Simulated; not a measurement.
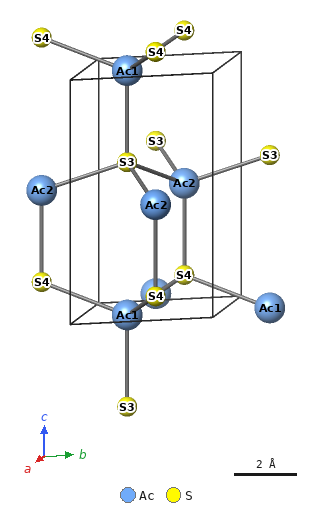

This is the input geometry for a relaxation of crystalline AcS (built on the wurtzite type) (coarse preliminary run). Style: ball-and-stick. Shown: the cell of the calculation, slightly off an axis.

Theory: DFT PBEsol, scalar-relativistic, plane waves, PAW.

Input file:
```yaml
crystal:
  lattice:
    - [4.9451765185, 0.0, 0.0]
    - [-2.4725882593, 4.2826484913, 0.0]
    - [0.0, 0.0, 8.0990573756]
  atoms:
    - { symbol: Ac, position: [0.6666666667, 0.3333333333, 0.0] }
    - { symbol: Ac, position: [0.3333333333, 0.6666666667, 0.5] }
    - { symbol: S, position: [0.6666666667, 0.3333333333, 0.6252] }
    - { symbol: S, position: [0.3333333333, 0.6666666667, 0.1252] }
basis:
  ecutwfc: 600
  ecutrho_ratio: 5
kpoints:
  mp_grid: { grid: [4, 4, 4] }
hamiltonian:
  xc: pbesol
scf:
  occupations: { method: gaussian, width: 0.05 }
output:
  forces: true
  stress: true
  eigenvalues: true
relax:
  f_tol: 0.04
  max_steps: 40
  cell: { stress_tol: 0.4, fix: [volume] }
```

Run as
```bash
dft run input.yaml --threads 4 --pin off --max-ram 4096MiB --backend cpu --events-out ev --progress --plain --runs-dir out
```

**Predict the outcome.**

Over 1 accepted move (2 points after the start) the energy falls by 2.0 meV per atom. The largest force component goes from 0.097 to 0.0083 eV/Å. Pressure: −5.20 GPa at the start and −5.21 GPa at the end. At 1 point the geometry stayed and the basis and grid were re-selected for the new cell (energy shift of less than 0.05 meV per atom at most each time). The largest moves relative to the cell, 0.006 Å, are those of Ac1, Ac2, S3 and S4. Ac2 goes along −c. Largest moves by element: Ac 0.006 Å, S 0.006 Å. The drawn cell changes at constant volume: a = b 4.945 → 4.968 Å (+0.5 %), c 8.099 → 8.026 Å (−0.9 %). Some distances before and after: Ac1–S3 3.036 → 2.996 Å, Ac1–S4 3.030 → 3.043 Å. The space group stays P6_3mc (No. 186).

Final geometry:

```xyz
4
Lattice="4.9676 0.0000 0.0000 -2.4838 4.3020 0.0000 0.0000 0.0000 8.0263" Properties=species:S:1:pos:R:3 pbc="T T T"
Ac    2.4838    1.4340    8.0200
Ac    0.0000    2.8680    4.0069
S     2.4838    1.4340    5.0243
S     0.0000    2.8680    1.0111
```

After the run, drawn alike:

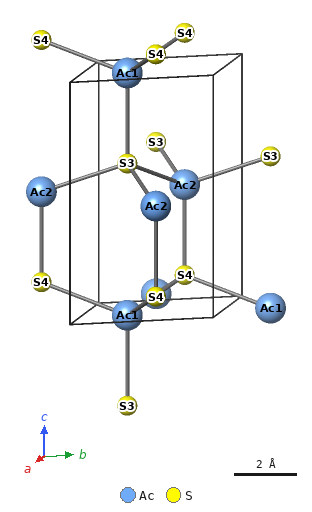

The PBEsol fixed-volume relaxation behind this (4 atoms in its input) took 6.8 s of wall time on 4 threads of Intel Xeon Platinum 8375C (Ice Lake), with a peak memory of 0.91 GiB. The host was shared, and the program was a development build.
